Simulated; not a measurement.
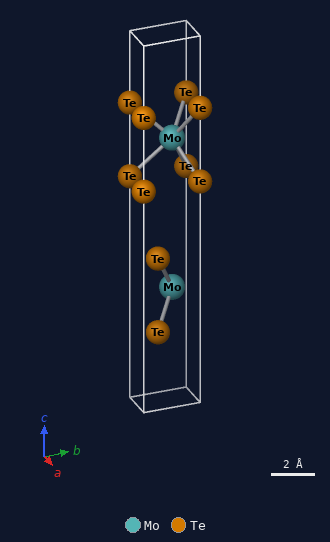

**Figure 1.** The structure (ball-and-stick view of the cell of the calculation, with the vacuum cut short, seen slightly off an axis). Near neighbours in the crystal (not all of them lie inside the picture): Mo has 6 Te at 2.72 Å; Te has 3 Mo at 2.72 Å.

MoTe2: single-point calculation

The run: single-point calculation of MoTe2 (slab, 6 atoms in the cell). Method and program: DFT, HSE06, plane waves, PAW (unnamed code).

The run did not end well. The geometry comes from this level: r2scan-rvv10.

**Input file**
```yaml
crystal:
  lattice:
    - [3.542709617, 0.0, 0.0]
    - [-1.7713548085, 3.0680765265, 0.0]
    - [0.0, 0.0, 45.5343651168]
  atoms:
    - { symbol: Mo, position: [0.3333333333, 0.6666666667, 0.2276659392] }
    - { symbol: Te, position: [0.6666666667, 0.3333333333, 0.2670516359] }
    - { symbol: Te, position: [0.6666666667, 0.3333333333, 0.1882837477] }
    - { symbol: Mo, position: [0.3333333333, 0.6666666667, 0.3872542409] }
    - { symbol: Te, position: [0.0, 0.0, 0.4266364324] }
    - { symbol: Te, position: [0.0, 0.0, 0.3478685442] }
  periodic: [true, true, false]
kpoints:
  mp_grid: { grid: [6, 6, 1] }
  band_path:
    path:
      - [0.0, 0.0, 0.0]
      - [0.5, 0.0, 0.0]
      - [0.3333333333, 0.3333333333, 0.0]
      - [0.328125, 0.335938, 0.0]
    npoints: 1
hamiltonian:
  xc: hse06
scf:
  occupations: { method: fixed }
  n_extra_bands: 5
output:
  forces: true
  stress: true
  eigenvalues: true
```

Machine: 4 threads of Intel Xeon @ 2.50GHz (Skylake/Cascade Lake), 64 GiB of memory available, shared host.

Run as:
```bash
dft run input.yaml --threads 4 --pin off --max-ram 5529MiB --backend cpu --events-out ev --progress --plain --runs-dir out
```

**Log**
```
Warning: output.stress: scf.convergence.dr2_threshold = 1e-7 eV (the SCF's general default) is looser than the 6e-10 eV advised for a printed stress (1e-10 eV for each atom of the cell: 6). What an SCF threshold leaves in a stress goes as its square root, and in the free energy as the threshold itself, and one threshold admits the most on a small cell: of the crystals measured, under no hybrid functional and no lock of the moments, on runs that ended without the residual-converged pass, on stresses that held no estimate of that error, the worst erred by over 100 MPa in a component at 1e-7 eV an atom and by under 5 at 1e-10. Set scf.convergence.dr2_threshold to 6e-10 eV or tighter. The threshold is an SCF's pass mark: one that does not reach it within its budget of iterations ends unconverged, or closes short of it on a stop that the run arms, and scf.convergence.dr2_threshold's page says what that costs each kind of run
Warning: output.stress: scf.exx.energy_threshold = 1e-6 eV is looser than the 6e-8 eV advised for a stress under a hybrid functional (1e-8 eV for each atom of the cell: 6). Every SCF of the exchange loop can meet its threshold on dr2 while the loop round them stops early: no threshold on dr2 bounds what that leaves in the stress. Set scf.exx.energy_threshold to 6e-8 eV or tighter. The threshold is the loop's pass mark: a loop that does not reach it within its budget of cycles ends unconverged, and scf.exx.energy_threshold's page has the law
scf.n_extra_bands = 5 over 46 filled bands (N_el = 92.0): the run solves 51 bands
Engine: dft, x86_64-unknown-linux-gnu
Pseudopotentials: kind: paw
Pseudopotential: Mo, paw, valence charge 14, recommended cutoff 420 eV (normal), Mo.paw
Pseudopotential: Te, paw, valence charge 16, recommended cutoff 420 eV (normal), Te.paw
Functional definition: HSE06
  parameter a = 0.25
  parameter omega = 0.11/bohr
  exchange = pbe_x - a*pbe_x_sr(omega) + a*exact_x_sr(omega)
  correlation = pbe_c
davidson cushion auto → on  (no smearing: the cushion is to keep the highest requested band from converging to the state above it; pin scf.eigensolver.cushion to override)
Crystal: 6 atoms, lattice volume = 494.927 Å³
Basis set: ecut = 420 eV, 9615 PW (Γ), exchange–correlation on 48×48×640 points (8 copies of the dense FFT grid, shifted against one another)
Bands: 51, of which v1, the nominal top of the filled ones, is band 46 counted from 1 (45 counted from 0)
Symmetry: 12 space group operations
Space group: P-3m1 (ITA 164), of the structure as read, at distance tolerance 7.9e-5 Å
k-points: 7 of 36
Non-local potential: Mo, projectors of the file, l = 0: 3, l = 1: 2, l = 2: 2, l = 3: 1
Non-local potential: Te, projectors of the file, l = 0: 2, l = 1: 2, l = 2: 2, l = 3: 2
PAW form: soft (Blöchl's): semilocal exchange-correlation on the pseudo side does not see the compensation charge
PAW frozen core: Mo, regenerated for the run's functional, and the local potential with it (the file was generated under x = pbe(κ = 0.804, μ = 0.2195149727645171), c = pbe(β = 0.06672455060314922))
PAW frozen core: Te, regenerated for the run's functional, and the local potential with it (the file was generated under x = pbe(κ = 0.804, μ = 0.2195149727645171), c = pbe(β = 0.06672455060314922))
PAW one-centre angular grid: Mo, 590 points (default); XC on 64 Gauss nodes
PAW one-centre angular grid: Te, 590 points (default); XC on 64 Gauss nodes
Initial density: superposition of atomic densities (neutral atoms: chi_scale 0, normalization atom), corrected by the library's trained network
Initial wavefunctions: pseudopotential atomic-orbital guess
Functional: x = pbe(κ = 0.804, μ = 0.2195149727645171), c = pbe(β = 0.06672455060314922), warm-up for x = pbe(κ = 0.804, μ = 0.2195149727645171) + 0.25 (exact − pbe) at short range (hse, ω = 0.20786987370883472 Å⁻¹), c = pbe(β = 0.06672455060314922); HSE06 as pw.x's `hse` composes it (authors' and Libxc's form: `xc: wpbeh`)
SCF iter   1: F=—  HF=-37833.413726 eV  |F-HF|=—  |Δ(HF+E_count)|=         —  Δρ=2.64e-3  dr2=6.94e-2  ethr=1.77e-3  ⟨swp⟩=6.4  Hψ=1516  notcnv=0
preconditioner: auto → none  [insulator: Δε(μ)=1.078 eV  Ē_g=6.200 eV  n_scr=46 (ndim 8)  ℏωp=10.0 eV  f_vac=0.676]
SCF iter   2: F=—  HF=-37833.548058 eV  |F-HF|=—  |Δ(HF+E_count)|=   1.34e-1  Δρ=3.96e-3  dr2=1.57e0  ethr=7.54e-5  ⟨swp⟩=5.6  Hψ=1113  notcnv=0
SCF iter   3: F=—  HF=-37833.426086 eV  |F-HF|=—  |Δ(HF+E_count)|=   1.22e-1  Δρ=1.22e-3  dr2=1.72e-2  ethr=7.54e-5  ⟨swp⟩=4.1  Hψ=951  notcnv=0
SCF iter   4: F=—  HF=-37833.429005 eV  |F-HF|=—  |Δ(HF+E_count)|=   2.92e-3  Δρ=6.67e-4  dr2=6.50e-3  ethr=1.87e-5  ⟨swp⟩=3.0  Hψ=835  notcnv=0
SCF iter   5: F=—  HF=-37833.428559 eV  |F-HF|=—  |Δ(HF+E_count)|=   4.47e-4  Δρ=2.90e-4  dr2=1.32e-3  ethr=7.06e-6  ⟨swp⟩=3.0  Hψ=839  notcnv=0
iter 6 solved again at ethr=1.12e-7 eV; its pass at ethr=1.43e-6 eV (dr2=1.03e-4 eV) is discarded
SCF iter   6: F=-37833.428443 eV  HF=-37833.428492 eV  |F-HF|=4.90e-5  |Δ(HF+E_count)|=   6.67e-5  Δρ=1.21e-4  dr2=9.96e-5  ethr=1.12e-7  ⟨swp⟩=3.7  Hψ=1649  notcnv=0
SCF 1 stopped early in 6 iterations: F = -37833.428443 eV  dr2 = 9.96e-5
  greatest PAW one-centre occupation: 0.998 electrons in one spin orbital (limit 2), on the Mo atom at site 3 (counted from 0), in its partial waves of l = 0
Initial density: handed on by an earlier stage of this run
Initial wavefunctions: those handed on with the density
Functional: x = pbe(κ = 0.804, μ = 0.2195149727645171) + 0.25 (exact − pbe) at short range (hse, ω = 0.20786987370883472 Å⁻¹), c = pbe(β = 0.06672455060314922); HSE06 as pw.x's `hse` composes it (authors' and Libxc's form: `xc: wpbeh`)
Exchange kernel: α = 0.2500, screened, ω = 0.2079 Å⁻¹, Wigner–Seitz truncation, v(0) = 1046.1688 eV·Å³, q-mesh 6×6×1, nearest image of the exchange supercell L = 21.26 Å, pair-density grid 24×24×320, without the augmentation charges, whose exchange is taken in its separable form by FFT convolution over the k-point mesh (the finest that the files' search goes to), smooth part of the exact exchange by density-matrix convolution
Frozen-core exchange: fock
SCF iter   1: F=—  HF=-37855.142639 eV  |F-HF|=—  |Δ(HF+E_count)|=         —  Δρ=5.42e-3  dr2=3.24e-1  ethr=1.08e-6  ⟨swp⟩=7.9  Hψ=1868  notcnv=0
preconditioner: auto → none  [insulator: Δε(μ)=1.508 eV  Ē_g=7.331 eV  n_scr=46 (ndim 8)  ℏωp=10.0 eV  f_vac=0.675]
SCF iter   2: F=—  HF=-37855.284154 eV  |F-HF|=—  |Δ(HF+E_count)|=   1.42e-1  Δρ=8.54e-3  dr2=1.42e0  ethr=1.08e-6  ⟨swp⟩=6.6  Hψ=1719  notcnv=0  recentre
SCF iter   3: F=—  HF=-37855.100768 eV  |F-HF|=—  |Δ(HF+E_count)|=   1.83e-1  Δρ=2.63e-3  dr2=1.09e-1  ethr=1.08e-6  ⟨swp⟩=6.7  Hψ=1664  notcnv=0  defer=1
SCF iter   4: F=—  HF=-37855.088041 eV  |F-HF|=—  |Δ(HF+E_count)|=   1.27e-2  Δρ=6.90e-4  dr2=5.08e-3  ethr=1.08e-6  ⟨swp⟩=4.7  Hψ=1215  notcnv=0
SCF iter   5: F=—  HF=-37855.105574 eV  |F-HF|=—  |Δ(HF+E_count)|=   1.75e-2  Δρ=7.07e-4  dr2=4.11e-3  ethr=1.08e-6  ⟨swp⟩=4.1  Hψ=1233  notcnv=0
SCF iter   6: F=—  HF=-37855.104772 eV  |F-HF|=—  |Δ(HF+E_count)|=   8.02e-4  Δρ=1.03e-4  dr2=1.23e-4  ethr=1.08e-6  ⟨swp⟩=3.7  Hψ=970  notcnv=0
SCF iter   7: F=—  HF=-37855.105466 eV  |F-HF|=—  |Δ(HF+E_count)|=   6.94e-4  Δρ=7.52e-5  dr2=3.79e-5  ethr=4.36e-8  ⟨swp⟩=4.1  Hψ=1210  notcnv=0
SCF iter   8: F=-37855.105456 eV  HF=-37855.105457 eV  |F-HF|=9.33e-7  |Δ(HF+E_count)|=   9.56e-6  Δρ=9.64e-6  dr2=3.76e-6  ethr=3.82e-8  ⟨swp⟩=3.0  Hψ=855  notcnv=0
SCF 2 stopped early in 8 iterations: F = -37855.105456 eV  dr2 = 3.76e-6
  Residual-converged pass: ⟨swp⟩=6.0  Hψ=1470  notcnv=0  max |occ|·‖R‖ = 6.6e-6 eV (tolerance 6.7e-6 eV)  dr2=3.70e-6  dr2_onsite=2.43e-8  max |Δocc| = 0.0e0
hybrid outer 1: dexx = +2.233e-2 eV, tail = 2.42e-4 eV
Exchange kernel: α = 0.2500, screened, ω = 0.2079 Å⁻¹, Wigner–Seitz truncation, v(0) = 1046.1688 eV·Å³, q-mesh 6×6×1, nearest image of the exchange supercell L = 21.26 Å, pair-density grid 24×24×320, without the augmentation charges, whose exchange is taken in its separable form by FFT convolution over the k-point mesh (the finest that the files' search goes to), smooth part of the exact exchange by density-matrix convolution
Frozen-core exchange: fock
SCF iter   1: F=—  HF=-37855.105617 eV  |F-HF|=—  |Δ(HF+E_count)|=         —  Δρ=3.62e-5  dr2=1.07e-5  ethr=1.32e-6  ⟨swp⟩=2.0  Hψ=791  notcnv=0
preconditioner: auto → none  [insulator: Δε(μ)=1.487 eV  Ē_g=7.240 eV  n_scr=46 (ndim 8)  ℏωp=10.0 eV  f_vac=0.676]
SCF iter   2: F=—  HF=-37855.105623 eV  |F-HF|=—  |Δ(HF+E_count)|=   6.03e-6  Δρ=2.21e-5  dr2=4.45e-6  ethr=1.03e-8  ⟨swp⟩=4.0  Hψ=1048  notcnv=0
SCF iter   3: F=—  HF=-37855.105622 eV  |F-HF|=—  |Δ(HF+E_count)|=   7.35e-7  Δρ=6.70e-6  dr2=2.23e-7  ethr=4.26e-9  ⟨swp⟩=3.0  Hψ=819  notcnv=0
SCF iter   4: F=—  HF=-37855.105624 eV  |F-HF|=—  |Δ(HF+E_count)|=   1.14e-6  Δρ=4.92e-6  dr2=3.40e-7  ethr=9.71e-11  ⟨swp⟩=5.1  Hψ=1289  notcnv=0
SCF iter   5: F=—  HF=-37855.105624 eV  |F-HF|=—  |Δ(HF+E_count)|=   5.28e-8  Δρ=4.04e-7  dr2=1.88e-8  ethr=9.71e-11  ⟨swp⟩=3.6  Hψ=926  notcnv=0
SCF iter   6: F=—  HF=-37855.105624 eV  |F-HF|=—  |Δ(HF+E_count)|=   1.09e-7  Δρ=9.25e-7  dr2=8.59e-9  ethr=2.98e-12 (applied; sched 1.00e-12)  ⟨swp⟩=6.6  Hψ=1306  notcnv=0
SCF iter   7: F=—  HF=-37855.105624 eV  |F-HF|=—  |Δ(HF+E_count)|=  5.38e-10  Δρ=4.53e-7  dr2=2.26e-8  ethr=2.53e-12 (applied; sched 1.00e-12)  ⟨swp⟩=4.0  Hψ=1133  notcnv=0  recentre
SCF iter   8: F=—  HF=-37855.105624 eV  |F-HF|=—  |Δ(HF+E_count)|=   2.07e-9  Δρ=2.88e-7  dr2=5.17e-9  ethr=2.16e-12 (applied; sched 1.00e-12)  ⟨swp⟩=4.0  Hψ=955  notcnv=0
SCF iter   9: F=-37855.105624 eV  HF=-37855.105624 eV  |F-HF|=2.76e-10  |Δ(HF+E_count)|=   1.63e-8  Δρ=3.30e-7  dr2=7.69e-10  ethr=2.30e-12 (applied; sched 1.00e-12)  ⟨swp⟩=6.7  Hψ=976  notcnv=0
SCF 3 converged in 9 iterations: F = -37855.105624 eV  dr2 = 7.69e-10
  Residual-converged pass: ⟨swp⟩=3.9  Hψ=869  notcnv=0  max |occ|·‖R‖ = 7.5e-7 eV (tolerance 7.7e-7 eV)  dr2=7.71e-10  dr2_onsite=2.05e-11  max |Δocc| = 0.0e0
```

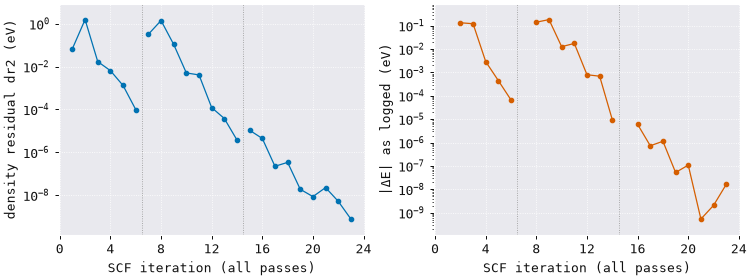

**Figure 2.** Convergence of the self-consistent field: density residual dr2 and size of the energy change against the SCF iteration. The run starts with a semilocal functional; after that each stretch between dotted lines is one SCF of the hybrid functional between two exact rebuilds of the exchange operator by the outer loop. Early passes are stopped at a loose threshold. The passes take 6, 8 and 9 iterations.

```
hybrid outer 2: dexx = +1.186e-5 eV, tail = 5.79e-8 eV, Δε = 2.78e-3 eV (about 8.28e-5 eV left of the loop's levels), ΔF = 2.42e-3 eV/Å (tail 7.96e-4)
NSCF: frozen V_eff on 4 k-points
```

**Outcome**

| quantity | value |
| --- | --- |
| outcome | stopped at the time limit |
| wall time | 9.6 min (CPU time 35 min) |
| peak memory | 4.2 GiB |

**Diagnosis**

The run was cut off by its time limit, so the output is incomplete. Warnings of the run: the exchange loop's threshold is looser than advised for the stress; the SCF threshold is looser than advised for the printed stress.
